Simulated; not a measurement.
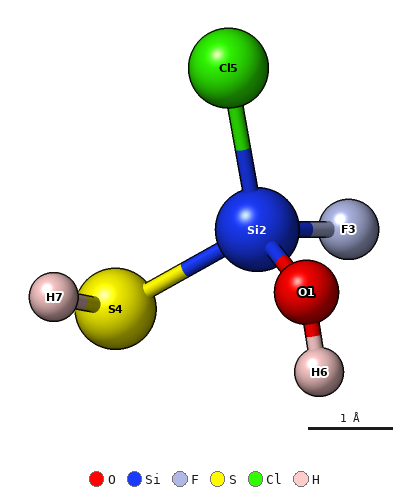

Fig. 1: The starting structure (ball-and-stick view, seen at a tilt; atoms are numbered from 1 in the order of the input). Bond lengths as drawn: Cl–Si 2.04 Å, F–Si 1.61 Å, H–O 0.97 Å, H–S 1.35 Å, O–Si 1.64 Å and S–Si 2.12 Å.

Run report: SiH₂SClOF, molecular dynamics (part 1 of 6)

SiH₂SClOF, computed with RKS r2SCAN/def2-SVP.

It belongs to a series of runs on one base structure; here: dynamics from the start. Figures and captions count atoms from 1; the log counts them from 0 in places.

## What the program printed
```
Engine: dft, aarch64-unknown-linux-gnu
Functional definition: r2SCAN
  parameter k0 = 0.174
  parameter k1 = 0.065
  parameter a1 = 4.9479
  exchange = r2scan_x(k0 = k0, k1 = k1, a1 = a1)
  correlation = r2scan_c
these checks for a lower state are left out or cut short: stability, starts, cluster_reference, orbital_swaps, neighbouring_geometries, increment
1003 factors; their error is unknown
mean field evaluation 1: about -36014.2855 eV, gradient 5.7e1 eV
mean field evaluation 2: about -35999.5324 eV, gradient 1.0e2 eV
mean field evaluation 4: about -36019.5905 eV, gradient 5.3e0 eV
mean field evaluation 8: about -36019.6361 eV, gradient 2.9e-1 eV
mean field evaluation 16: about -36019.5642 eV, gradient 2.2e-4 eV
mean field -36019.56420896 eV, -1323.6945697417 hartree, gradient 6.7e-7 eV, S^2 0.000000; 0 other end points of the search recorded, 0 dependent functions left out
the calculation of the forces begins
reference -36019.56421621 eV, -1323.6945700082 hartree; 33, 33 occupied and 59, 59 virtual orbitals, 1003 factors
md step     0: t =     0.00 fs  T =   400.0 K  F+E_penalty+E_count = -36019.56420896 eV  E_kin = 0.258520 eV  conserved = -36019.30568896 eV  (18 SCF iters)
these checks for a lower state are left out or cut short: stability, starts, cluster_reference, orbital_swaps, neighbouring_geometries, increment
1003 factors; their error is unknown
mean field -36019.56314962 eV, -1323.6945308117 hartree, gradient 2.0e-6 eV, S^2 0.000000; 0 other end points of the search recorded, 0 dependent functions left out
the calculation of the forces begins
reference -36019.56315688 eV, -1323.6945310784 hartree; 33, 33 occupied and 59, 59 virtual orbitals, 1003 factors
md step     1: t =     0.50 fs  T =   398.4 K  F+E_penalty+E_count = -36019.56314962 eV  E_kin = 0.257462 eV  conserved = -36019.30568782 eV  (21 SCF iters)
[... from here on the SCF iterations and repeated set-up lines of each step are left out, up to the last step ...]
md step     2: t =     1.00 fs  T =   393.7 K  F+E_penalty+E_count = -36019.56010857 eV  E_kin = 0.254431 eV  conserved = -36019.30567724 eV  (21 SCF iters)
md step     3: t =     1.50 fs  T =   386.2 K  F+E_penalty+E_count = -36019.55526679 eV  E_kin = 0.249608 eV  conserved = -36019.30565910 eV  (21 SCF iters)
md step     4: t =     2.00 fs  T =   376.4 K  F+E_penalty+E_count = -36019.54892491 eV  E_kin = 0.243289 eV  conserved = -36019.30563592 eV  (21 SCF iters)
md step     5: t =     2.50 fs  T =   364.9 K  F+E_penalty+E_count = -36019.54146321 eV  E_kin = 0.235853 eV  conserved = -36019.30561048 eV  (21 SCF iters)
md step     6: t =     3.00 fs  T =   352.3 K  F+E_penalty+E_count = -36019.53329830 eV  E_kin = 0.227713 eV  conserved = -36019.30558525 eV  (21 SCF iters)
md step     7: t =     3.50 fs  T =   339.3 K  F+E_penalty+E_count = -36019.52484304 eV  E_kin = 0.219281 eV  conserved = -36019.30556225 eV  (21 SCF iters)
md step     8: t =     4.00 fs  T =   326.4 K  F+E_penalty+E_count = -36019.51647371 eV  E_kin = 0.210931 eV  conserved = -36019.30554294 eV  (21 SCF iters)
md step     9: t =     4.50 fs  T =   314.1 K  F+E_penalty+E_count = -36019.50850614 eV  E_kin = 0.202978 eV  conserved = -36019.30552826 eV  (21 SCF iters)
md step    10: t =     5.00 fs  T =   302.7 K  F+E_penalty+E_count = -36019.50118051 eV  E_kin = 0.195662 eV  conserved = -36019.30551865 eV  (21 SCF iters)
md step    11: t =     5.50 fs  T =   292.6 K  F+E_penalty+E_count = -36019.49465365 eV  E_kin = 0.189139 eV  conserved = -36019.30551424 eV  (21 SCF iters)
md step    12: t =     6.00 fs  T =   283.9 K  F+E_penalty+E_count = -36019.48899669 eV  E_kin = 0.183482 eV  conserved = -36019.30551491 eV  (21 SCF iters)
md step    13: t =     6.50 fs  T =   276.5 K  F+E_penalty+E_count = -36019.48419709 eV  E_kin = 0.178677 eV  conserved = -36019.30552034 eV  (21 SCF iters)
md step    14: t =     7.00 fs  T =   270.2 K  F+E_penalty+E_count = -36019.48016454 eV  E_kin = 0.174635 eV  conserved = -36019.30552990 eV  (21 SCF iters)
md step    15: t =     7.50 fs  T =   264.9 K  F+E_penalty+E_count = -36019.47674156 eV  E_kin = 0.171199 eV  conserved = -36019.30554263 eV  (21 SCF iters)
md step    16: t =     8.00 fs  T =   260.2 K  F+E_penalty+E_count = -36019.47371986 eV  E_kin = 0.168163 eV  conserved = -36019.30555712 eV  (21 SCF iters)
md step    17: t =     8.50 fs  T =   255.8 K  F+E_penalty+E_count = -36019.47086341 eV  E_kin = 0.165292 eV  conserved = -36019.30557134 eV  (21 SCF iters)
md step    18: t =     9.00 fs  T =   251.2 K  F+E_penalty+E_count = -36019.46793895 eV  E_kin = 0.162356 eV  conserved = -36019.30558338 eV  (21 SCF iters)
md step    19: t =     9.50 fs  T =   246.3 K  F+E_penalty+E_count = -36019.46475017 eV  E_kin = 0.159159 eV  conserved = -36019.30559096 eV  (21 SCF iters)
md step    20: t =    10.00 fs  T =   240.7 K  F+E_penalty+E_count = -36019.46117313 eV  E_kin = 0.155581 eV  conserved = -36019.30559214 eV  (21 SCF iters)
md step    21: t =    10.50 fs  T =   234.6 K  F+E_penalty+E_count = -36019.45718561 eV  E_kin = 0.151600 eV  conserved = -36019.30558573 eV  (21 SCF iters)
md step    22: t =    11.00 fs  T =   227.9 K  F+E_penalty+E_count = -36019.45288439 eV  E_kin = 0.147312 eV  conserved = -36019.30557213 eV  (21 SCF iters)
md step    23: t =    11.50 fs  T =   221.2 K  F+E_penalty+E_count = -36019.44848231 eV  E_kin = 0.142930 eV  conserved = -36019.30555230 eV  (21 SCF iters)
md step    24: t =    12.00 fs  T =   214.7 K  F+E_penalty+E_count = -36019.44428570 eV  E_kin = 0.138756 eV  conserved = -36019.30552955 eV  (21 SCF iters)
md step    25: t =    12.50 fs  T =   209.1 K  F+E_penalty+E_count = -36019.44064648 eV  E_kin = 0.135139 eV  conserved = -36019.30550780 eV  (21 SCF iters)
md step    26: t =    13.00 fs  T =   204.9 K  F+E_penalty+E_count = -36019.43790046 eV  E_kin = 0.132409 eV  conserved = -36019.30549131 eV  (21 SCF iters)
md step    27: t =    13.50 fs  T =   202.4 K  F+E_penalty+E_count = -36019.43630100 eV  E_kin = 0.130817 eV  conserved = -36019.30548372 eV  (21 SCF iters)
md step    28: t =    14.00 fs  T =   201.9 K  F+E_penalty+E_count = -36019.43596286 eV  E_kin = 0.130476 eV  conserved = -36019.30548714 eV  (21 SCF iters)
md step    29: t =    14.50 fs  T =   203.2 K  F+E_penalty+E_count = -36019.43682913 eV  E_kin = 0.131327 eV  conserved = -36019.30550168 eV  (21 SCF iters)
md step    30: t =    15.00 fs  T =   206.0 K  F+E_penalty+E_count = -36019.43866994 eV  E_kin = 0.133145 eV  conserved = -36019.30552528 eV  (21 SCF iters)
md step    31: t =    15.50 fs  T =   209.7 K  F+E_penalty+E_count = -36019.44111388 eV  E_kin = 0.135560 eV  conserved = -36019.30555425 eV  (21 SCF iters)
md step    32: t =    16.00 fs  T =   213.7 K  F+E_penalty+E_count = -36019.44370530 eV  E_kin = 0.138121 eV  conserved = -36019.30558403 eV  (21 SCF iters)
md step    33: t =    16.50 fs  T =   217.2 K  F+E_penalty+E_count = -36019.44597529 eV  E_kin = 0.140365 eV  conserved = -36019.30561017 eV  (21 SCF iters)
md step    34: t =    17.00 fs  T =   219.5 K  F+E_penalty+E_count = -36019.44751125 eV  E_kin = 0.141882 eV  conserved = -36019.30562890 eV  (21 SCF iters)
md step    35: t =    17.50 fs  T =   220.3 K  F+E_penalty+E_count = -36019.44801374 eV  E_kin = 0.142375 eV  conserved = -36019.30563847 eV  (21 SCF iters)
md step    36: t =    18.00 fs  T =   219.2 K  F+E_penalty+E_count = -36019.44732908 eV  E_kin = 0.141691 eV  conserved = -36019.30563822 eV  (21 SCF iters)
md step    37: t =    18.50 fs  T =   216.4 K  F+E_penalty+E_count = -36019.44545862 eV  E_kin = 0.139829 eV  conserved = -36019.30562913 eV  (21 SCF iters)
md step    38: t =    19.00 fs  T =   211.9 K  F+E_penalty+E_count = -36019.44254436 eV  E_kin = 0.136931 eV  conserved = -36019.30561326 eV  (21 SCF iters)
md step    39: t =    19.50 fs  T =   206.2 K  F+E_penalty+E_count = -36019.43883756 eV  E_kin = 0.133244 eV  conserved = -36019.30559310 eV  (21 SCF iters)
md step    40: t =    20.00 fs  T =   199.7 K  F+E_penalty+E_count = -36019.43465830 eV  E_kin = 0.129087 eV  conserved = -36019.30557143 eV  (21 SCF iters)
md step    41: t =    20.50 fs  T =   193.1 K  F+E_penalty+E_count = -36019.43035223 eV  E_kin = 0.124801 eV  conserved = -36019.30555078 eV  (21 SCF iters)
md step    42: t =    21.00 fs  T =   186.8 K  F+E_penalty+E_count = -36019.42625067 eV  E_kin = 0.120718 eV  conserved = -36019.30553306 eV  (21 SCF iters)
md step    43: t =    21.50 fs  T =   181.2 K  F+E_penalty+E_count = -36019.42263847 eV  E_kin = 0.117119 eV  conserved = -36019.30551977 eV  (21 SCF iters)
md step    44: t =    22.00 fs  T =   176.7 K  F+E_penalty+E_count = -36019.41973042 eV  E_kin = 0.114219 eV  conserved = -36019.30551161 eV  (21 SCF iters)
md step    45: t =    22.50 fs  T =   173.5 K  F+E_penalty+E_count = -36019.41765776 eV  E_kin = 0.112149 eV  conserved = -36019.30550896 eV  (21 SCF iters)
md step    46: t =    23.00 fs  T =   171.7 K  F+E_penalty+E_count = -36019.41646267 eV  E_kin = 0.110951 eV  conserved = -36019.30551168 eV  (21 SCF iters)
md step    47: t =    23.50 fs  T =   171.1 K  F+E_penalty+E_count = -36019.41610004 eV  E_kin = 0.110581 eV  conserved = -36019.30551938 eV  (21 SCF iters)
md step    48: t =    24.00 fs  T =   171.6 K  F+E_penalty+E_count = -36019.41644455 eV  E_kin = 0.110913 eV  conserved = -36019.30553131 eV  (21 SCF iters)
md step    49: t =    24.50 fs  T =   172.9 K  F+E_penalty+E_count = -36019.41730239 eV  E_kin = 0.111756 eV  conserved = -36019.30554653 eV  (21 SCF iters)
md step    50: t =    25.00 fs  T =   174.6 K  F+E_penalty+E_count = -36019.41842718 eV  E_kin = 0.112863 eV  conserved = -36019.30556378 eV  (21 SCF iters)
md step    51: t =    25.50 fs  T =   176.3 K  F+E_penalty+E_count = -36019.41954030 eV  E_kin = 0.113959 eV  conserved = -36019.30558145 eV  (21 SCF iters)
md step    52: t =    26.00 fs  T =   177.6 K  F+E_penalty+E_count = -36019.42035671 eV  E_kin = 0.114759 eV  conserved = -36019.30559776 eV  (21 SCF iters)
md step    53: t =    26.50 fs  T =   177.9 K  F+E_penalty+E_count = -36019.42061480 eV  E_kin = 0.115004 eV  conserved = -36019.30561055 eV  (21 SCF iters)
md step    54: t =    27.00 fs  T =   177.1 K  F+E_penalty+E_count = -36019.42010984 eV  E_kin = 0.114492 eV  conserved = -36019.30561780 eV  (21 SCF iters)
md step    55: t =    27.50 fs  T =   175.0 K  F+E_penalty+E_count = -36019.41872580 eV  E_kin = 0.113108 eV  conserved = -36019.30561782 eV  (21 SCF iters)
md step    56: t =    28.00 fs  T =   171.5 K  F+E_penalty+E_count = -36019.41646073 eV  E_kin = 0.110851 eV  conserved = -36019.30560983 eV  (21 SCF iters)
md step    57: t =    28.50 fs  T =   166.9 K  F+E_penalty+E_count = -36019.41343855 eV  E_kin = 0.107844 eV  conserved = -36019.30559443 eV  (21 SCF iters)
md step    58: t =    29.00 fs  T =   161.4 K  F+E_penalty+E_count = -36019.40990092 eV  E_kin = 0.104328 eV  conserved = -36019.30557315 eV  (21 SCF iters)
md step    59: t =    29.50 fs  T =   155.7 K  F+E_penalty+E_count = -36019.40617886 eV  E_kin = 0.100630 eV  conserved = -36019.30554932 eV  (21 SCF iters)
md step    60: t =    30.00 fs  T =   150.3 K  F+E_penalty+E_count = -36019.40264247 eV  E_kin = 0.097116 eV  conserved = -36019.30552697 eV  (21 SCF iters)
md step    61: t =    30.50 fs  T =   145.6 K  F+E_penalty+E_count = -36019.39963877 eV  E_kin = 0.094129 eV  conserved = -36019.30551022 eV  (21 SCF iters)
md step    62: t =    31.00 fs  T =   142.2 K  F+E_penalty+E_count = -36019.39742821 eV  E_kin = 0.091926 eV  conserved = -36019.30550228 eV  (21 SCF iters)
md step    63: t =    31.50 fs  T =   140.2 K  F+E_penalty+E_count = -36019.39613408 eV  E_kin = 0.090630 eV  conserved = -36019.30550456 eV  (21 SCF iters)
md step    64: t =    32.00 fs  T =   139.6 K  F+E_penalty+E_count = -36019.39571752 eV  E_kin = 0.090200 eV  conserved = -36019.30551738 eV  (21 SCF iters)
md step    65: t =    32.50 fs  T =   139.9 K  F+E_penalty+E_count = -36019.39598017 eV  E_kin = 0.090442 eV  conserved = -36019.30553814 eV  (21 SCF iters)
md step    66: t =    33.00 fs  T =   140.9 K  F+E_penalty+E_count = -36019.39659977 eV  E_kin = 0.091037 eV  conserved = -36019.30556318 eV  (21 SCF iters)
md step    67: t =    33.50 fs  T =   141.7 K  F+E_penalty+E_count = -36019.39718599 eV  E_kin = 0.091598 eV  conserved = -36019.30558791 eV  (21 SCF iters)
md step    68: t =    34.00 fs  T =   141.9 K  F+E_penalty+E_count = -36019.39734839 eV  E_kin = 0.091739 eV  conserved = -36019.30560899 eV  (21 SCF iters)
md step    69: t =    34.50 fs  T =   141.0 K  F+E_penalty+E_count = -36019.39675778 eV  E_kin = 0.091135 eV  conserved = -36019.30562270 eV  (21 SCF iters)
md step    70: t =    35.00 fs  T =   138.6 K  F+E_penalty+E_count = -36019.39519829 eV  E_kin = 0.089571 eV  conserved = -36019.30562742 eV  (21 SCF iters)
md step    71: t =    35.50 fs  T =   134.6 K  F+E_penalty+E_count = -36019.39259544 eV  E_kin = 0.086973 eV  conserved = -36019.30562290 eV  (21 SCF iters)
md step    72: t =    36.00 fs  T =   129.1 K  F+E_penalty+E_count = -36019.38902180 eV  E_kin = 0.083412 eV  conserved = -36019.30561009 eV  (21 SCF iters)
md step    73: t =    36.50 fs  T =   122.4 K  F+E_penalty+E_count = -36019.38468141 eV  E_kin = 0.079090 eV  conserved = -36019.30559104 eV  (22 SCF iters)
md step    74: t =    37.00 fs  T =   115.0 K  F+E_penalty+E_count = -36019.37987788 eV  E_kin = 0.074309 eV  conserved = -36019.30556845 eV  (22 SCF iters)
md step    75: t =    37.50 fs  T =   107.4 K  F+E_penalty+E_count = -36019.37497268 eV  E_kin = 0.069428 eV  conserved = -36019.30554500 eV  (22 SCF iters)
md step    76: t =    38.00 fs  T =   100.3 K  F+E_penalty+E_count = -36019.37034120 eV  E_kin = 0.064818 eV  conserved = -36019.30552331 eV  (22 SCF iters)
md step    77: t =    38.50 fs  T =    94.1 K  F+E_penalty+E_count = -36019.36633176 eV  E_kin = 0.060826 eV  conserved = -36019.30550540 eV  (21 SCF iters)
md step    78: t =    39.00 fs  T =    89.3 K  F+E_penalty+E_count = -36019.36323279 eV  E_kin = 0.057740 eV  conserved = -36019.30549266 eV  (21 SCF iters)
md step    79: t =    39.50 fs  T =    86.3 K  F+E_penalty+E_count = -36019.36125034 eV  E_kin = 0.055765 eV  conserved = -36019.30548580 eV  (21 SCF iters)
md step    80: t =    40.00 fs  T =    85.1 K  F+E_penalty+E_count = -36019.36049631 eV  E_kin = 0.055011 eV  conserved = -36019.30548493 eV  (21 SCF iters)
md step    81: t =    40.50 fs  T =    85.9 K  F+E_penalty+E_count = -36019.36098636 eV  E_kin = 0.055497 eV  conserved = -36019.30548969 eV  (21 SCF iters)
md step    82: t =    41.00 fs  T =    88.4 K  F+E_penalty+E_count = -36019.36264577 eV  E_kin = 0.057146 eV  conserved = -36019.30549936 eV  (21 SCF iters)
md step    83: t =    41.50 fs  T =    92.5 K  F+E_penalty+E_count = -36019.36532124 eV  E_kin = 0.059808 eV  conserved = -36019.30551293 eV  (21 SCF iters)
md step    84: t =    42.00 fs  T =    97.9 K  F+E_penalty+E_count = -36019.36879753 eV  E_kin = 0.063268 eV  conserved = -36019.30552916 eV  (21 SCF iters)
md step    85: t =    42.50 fs  T =   104.1 K  F+E_penalty+E_count = -36019.37281826 eV  E_kin = 0.067272 eV  conserved = -36019.30554652 eV  (21 SCF iters)
md step    86: t =    43.00 fs  T =   110.7 K  F+E_penalty+E_count = -36019.37711070 eV  E_kin = 0.071547 eV  conserved = -36019.30556325 eV  (21 SCF iters)
md step    87: t =    43.50 fs  T =   117.3 K  F+E_penalty+E_count = -36019.38141415 eV  E_kin = 0.075837 eV  conserved = -36019.30557740 eV  (21 SCF iters)
md step    88: t =    44.00 fs  T =   123.7 K  F+E_penalty+E_count = -36019.38551046 eV  E_kin = 0.079923 eV  conserved = -36019.30558708 eV  (21 SCF iters)
md step    89: t =    44.50 fs  T =   129.4 K  F+E_penalty+E_count = -36019.38925419 eV  E_kin = 0.083663 eV  conserved = -36019.30559119 eV  (21 SCF iters)
md step    90: t =    45.00 fs  T =   134.6 K  F+E_penalty+E_count = -36019.39259527 eV  E_kin = 0.087007 eV  conserved = -36019.30558809 eV  (21 SCF iters)
md step    91: t =    45.50 fs  T =   139.3 K  F+E_penalty+E_count = -36019.39559405 eV  E_kin = 0.090016 eV  conserved = -36019.30557795 eV  (21 SCF iters)
md step    92: t =    46.00 fs  T =   143.7 K  F+E_penalty+E_count = -36019.39841776 eV  E_kin = 0.092855 eV  conserved = -36019.30556276 eV  (21 SCF iters)
md step    93: t =    46.50 fs  T =   148.2 K  F+E_penalty+E_count = -36019.40131525 eV  E_kin = 0.095771 eV  conserved = -36019.30554459 eV  (21 SCF iters)
md step    94: t =    47.00 fs  T =   153.3 K  F+E_penalty+E_count = -36019.40457613 eV  E_kin = 0.099049 eV  conserved = -36019.30552749 eV  (21 SCF iters)
md step    95: t =    47.50 fs  T =   159.3 K  F+E_penalty+E_count = -36019.40847181 eV  E_kin = 0.102957 eV  conserved = -36019.30551520 eV  (21 SCF iters)
md step    96: t =    48.00 fs  T =   166.6 K  F+E_penalty+E_count = -36019.41319518 eV  E_kin = 0.107684 eV  conserved = -36019.30551118 eV  (21 SCF iters)
md step    97: t =    48.50 fs  T =   175.3 K  F+E_penalty+E_count = -36019.41880800 eV  E_kin = 0.113291 eV  conserved = -36019.30551741 eV  (21 SCF iters)
md step    98: t =    49.00 fs  T =   185.2 K  F+E_penalty+E_count = -36019.42521021 eV  E_kin = 0.119676 eV  conserved = -36019.30553393 eV  (21 SCF iters)
md step    99: t =    49.50 fs  T =   195.9 K  F+E_penalty+E_count = -36019.43213899 eV  E_kin = 0.126580 eV  conserved = -36019.30555889 eV  (21 SCF iters)
md step   100: t =    50.00 fs  T =   206.7 K  F+E_penalty+E_count = -36019.43919852 eV  E_kin = 0.133610 eV  conserved = -36019.30558867 eV  (21 SCF iters)
md step   101: t =    50.50 fs  T =   217.1 K  F+E_penalty+E_count = -36019.44591577 eV  E_kin = 0.140297 eV  conserved = -36019.30561881 eV  (21 SCF iters)
md step   102: t =    51.00 fs  T =   226.2 K  F+E_penalty+E_count = -36019.45181013 eV  E_kin = 0.146165 eV  conserved = -36019.30564484 eV  (21 SCF iters)
md step   103: t =    51.50 fs  T =   233.3 K  F+E_penalty+E_count = -36019.45646362 eV  E_kin = 0.150800 eV  conserved = -36019.30566314 eV  (21 SCF iters)
md step   104: t =    52.00 fs  T =   238.1 K  F+E_penalty+E_count = -36019.45957872 eV  E_kin = 0.153908 eV  conserved = -36019.30567118 eV  (21 SCF iters)
md step   105: t =    52.50 fs  T =   240.4 K  F+E_penalty+E_count = -36019.46101656 eV  E_kin = 0.155348 eV  conserved = -36019.30566891 eV  (21 SCF iters)
md step   106: t =    53.00 fs  T =   240.1 K  F+E_penalty+E_count = -36019.46080684 eV  E_kin = 0.155150 eV  conserved = -36019.30565646 eV  (21 SCF iters)
md step   107: t =    53.50 fs  T =   237.5 K  F+E_penalty+E_count = -36019.45913831 eV  E_kin = 0.153502 eV  conserved = -36019.30563612 eV  (21 SCF iters)
md step   108: t =    54.00 fs  T =   233.2 K  F+E_penalty+E_count = -36019.45632635 eV  E_kin = 0.150716 eV  conserved = -36019.30561068 eV  (21 SCF iters)
md step   109: t =    54.50 fs  T =   227.7 K  F+E_penalty+E_count = -36019.45276958 eV  E_kin = 0.147186 eV  conserved = -36019.30558323 eV  (21 SCF iters)
md step   110: t =    55.00 fs  T =   221.8 K  F+E_penalty+E_count = -36019.44890104 eV  E_kin = 0.143344 eV  conserved = -36019.30555673 eV  (21 SCF iters)
md step   111: t =    55.50 fs  T =   216.0 K  F+E_penalty+E_count = -36019.44514070 eV  E_kin = 0.139607 eV  conserved = -36019.30553370 eV  (21 SCF iters)
md step   112: t =    56.00 fs  T =   211.0 K  F+E_penalty+E_count = -36019.44185470 eV  E_kin = 0.136339 eV  conserved = -36019.30551604 eV  (21 SCF iters)
md step   113: t =    56.50 fs  T =   207.1 K  F+E_penalty+E_count = -36019.43932469 eV  E_kin = 0.133820 eV  conserved = -36019.30550491 eV  (21 SCF iters)
md step   114: t =    57.00 fs  T =   204.6 K  F+E_penalty+E_count = -36019.43772880 eV  E_kin = 0.132228 eV  conserved = -36019.30550067 eV  (21 SCF iters)
md step   115: t =    57.50 fs  T =   203.7 K  F+E_penalty+E_count = -36019.43713497 eV  E_kin = 0.131632 eV  conserved = -36019.30550321 eV  (21 SCF iters)
md step   116: t =    58.00 fs  T =   204.2 K  F+E_penalty+E_count = -36019.43750418 eV  E_kin = 0.131993 eV  conserved = -36019.30551144 eV  (21 SCF iters)
md step   117: t =    58.50 fs  T =   206.1 K  F+E_penalty+E_count = -36019.43870444 eV  E_kin = 0.133180 eV  conserved = -36019.30552438 eV  (21 SCF iters)
md step   118: t =    59.00 fs  T =   208.9 K  F+E_penalty+E_count = -36019.44052986 eV  E_kin = 0.134990 eV  conserved = -36019.30554026 eV  (21 SCF iters)
md step   119: t =    59.50 fs  T =   212.2 K  F+E_penalty+E_count = -36019.44272695 eV  E_kin = 0.137169 eV  conserved = -36019.30555755 eV  (21 SCF iters)
md step   120: t =    60.00 fs  T =   215.8 K  F+E_penalty+E_count = -36019.44502233 eV  E_kin = 0.139448 eV  conserved = -36019.30557425 eV  (21 SCF iters)
md step   121: t =    60.50 fs  T =   219.0 K  F+E_penalty+E_count = -36019.44715382 eV  E_kin = 0.141565 eV  conserved = -36019.30558840 eV  (21 SCF iters)
md step   122: t =    61.00 fs  T =   221.7 K  F+E_penalty+E_count = -36019.44890132 eV  E_kin = 0.143303 eV  conserved = -36019.30559817 eV  (21 SCF iters)
md step   123: t =    61.50 fs  T =   223.6 K  F+E_penalty+E_count = -36019.45011587 eV  E_kin = 0.144514 eV  conserved = -36019.30560196 eV  (21 SCF iters)
md step   124: t =    62.00 fs  T =   224.6 K  F+E_penalty+E_count = -36019.45074415 eV  E_kin = 0.145145 eV  conserved = -36019.30559877 eV  (21 SCF iters)
md step   125: t =    62.50 fs  T =   224.7 K  F+E_penalty+E_count = -36019.45084392 eV  E_kin = 0.145255 eV  conserved = -36019.30558875 eV  (21 SCF iters)
```

Cost: the r2SCAN/def2-SVP dynamics run behind this (7 atoms in its input) took 13 min of wall time on 2 threads of Arm Neoverse N1, with a peak memory of 0.13 GiB. Command: `dft run input.yaml --threads 2 --pin off --max-ram 3072MiB --backend cpu --events-out ev --progress --plain --runs-dir out`. The host was shared, so the time is rough. The program was a development build.
